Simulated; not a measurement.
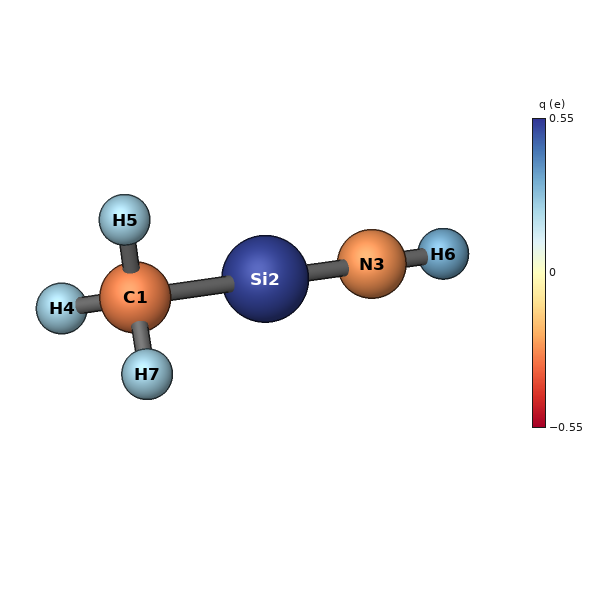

Atoms are coloured by their Mulliken charges. Charge +1, singlet. The geometry was computed by an optimisation with PBE0-D4/def2-TZVP. No frequency run is at hand to confirm it as a minimum. Level of theory: RKS PBE0-D4/def2-TZVP.

List the Mulliken charges.

```json
{"atom": "C1", "value (e)": "−0.29"}
{"atom": "Si2", "value (e)": "0.52"}
{"atom": "N3", "value (e)": "−0.26"}
{"atom": "H4", "value (e)": "0.23"}
{"atom": "H5", "value (e)": "0.23"}
{"atom": "H6", "value (e)": "0.32"}
{"atom": "H7", "value (e)": "0.23"}
```

Mulliken values depend strongly on the basis set and can even reverse the polarity of a bond.

The PBE0-D4/def2-TZVP run behind this (7 atoms in its input) took 9 s on 2 threads of Arm Neoverse V2. The host was shared, and the program was a development build.
